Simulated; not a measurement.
Consider C$_{6}$H$_{5}$CuF$_{3}$N (Cu(py)(CF3)).

The calculation's input:

```
crystal:
  periodic: [false, false, false]
  atoms:
    - {symbol: Cu, position_ang: [0.016109, 0.014599, -1.837169]}
    - {symbol: N, position_ang: [-0.004075, 0.000144, 0.083074]}
    - {symbol: C, position_ang: [-0.557129, 1.023543, 0.778494]}
    - {symbol: C, position_ang: [-0.589408, 1.049088, 2.176113]}
    - {symbol: C, position_ang: [-0.030313, -0.021824, 2.889218]}
    - {symbol: C, position_ang: [0.542236, -1.081497, 2.170035]}
    - {symbol: C, position_ang: [0.536027, -1.034092, 0.772634]}
    - {symbol: H, position_ang: [-0.985049, 1.843612, 0.181505]}
    - {symbol: H, position_ang: [-1.050018, 1.902935, 2.693538]}
    - {symbol: H, position_ang: [-0.040396, -0.030312, 3.989572]}
    - {symbol: H, position_ang: [0.992991, -1.943543, 2.682518]}
    - {symbol: H, position_ang: [0.974192, -1.845338, 0.171028]}
    - {symbol: C, position_ang: [0.041949, 0.027878, -3.770874]}
    - {symbol: F, position_ang: [-1.079286, -0.527716, -4.347872]}
    - {symbol: F, position_ang: [1.100715, -0.667834, -4.314878]}
    - {symbol: F, position_ang: [0.131475, 1.290357, -4.316937]}
basis:
  gaussian: {orbitals: def2-TZVP, initial_orbitals: start.molden}
hamiltonian: {xc: pbe0, dispersion: d4}
scf: {omitted_lower_state_checks: [starts]}
output: {forces: true, orbitals: {seedname: orbitals}}
```

Launched as:

```sh
dft run in.yaml --threads 2 --pin off --events-out ev --progress --plain --max-ram 22528MiB --backend cuda --devices 0, --max-vram 18GiB
```

Geometry: PBE-D4/def2-SVP; not at a stationary point (largest force 0.9 eV/Å).

Theory: RKS PBE0-D4/def2-TZVP.

**What can the converged electron density and electron localisation function tell about the bonding?**

C–N (1.36 Å): ρ at the midpoint is about 2.4 e/Å³; the ELF peaks at about 0.90 between the atoms; a covalent bond.
C–C (1.40 Å): ρ at the midpoint is about 2.1 e/Å³; the ELF peaks at about 0.95 between the atoms: a covalent bond.
Cu–N (1.92 Å): ρ is about 0.69 e/Å³ halfway; the ELF peaks at about 0.95 in the valence shell of N, 0.7 Å from its nucleus, and is about 0.20 at the midpoint.
C–Cu (1.93 Å): ρ at the midpoint is about 0.81 e/Å³; the ELF peaks at about 1 in the valence shell of C, 0.7 Å from its nucleus, and is about 0.40 at the midpoint.

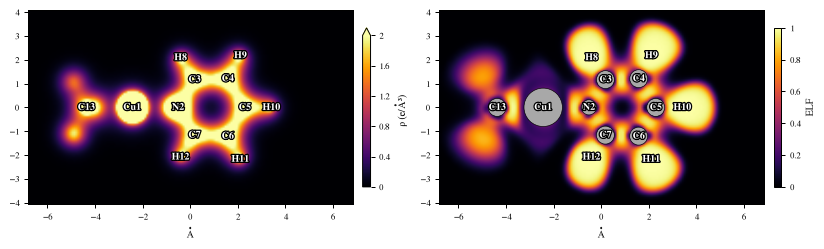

Computed electron density and electron localisation function on the plane of atoms C6, C5 and H10, in this order. Grey discs cover the atomic cores in the ELF map. 

Time and hardware: the PBE0-D4/def2-TZVP single point behind this (16 atoms in its input) needed 3.4 s of wall time on one NVIDIA H100 GPU, with 2 threads of AMD EPYC 7R13. The host and GPU were shared, and the program was a development build.
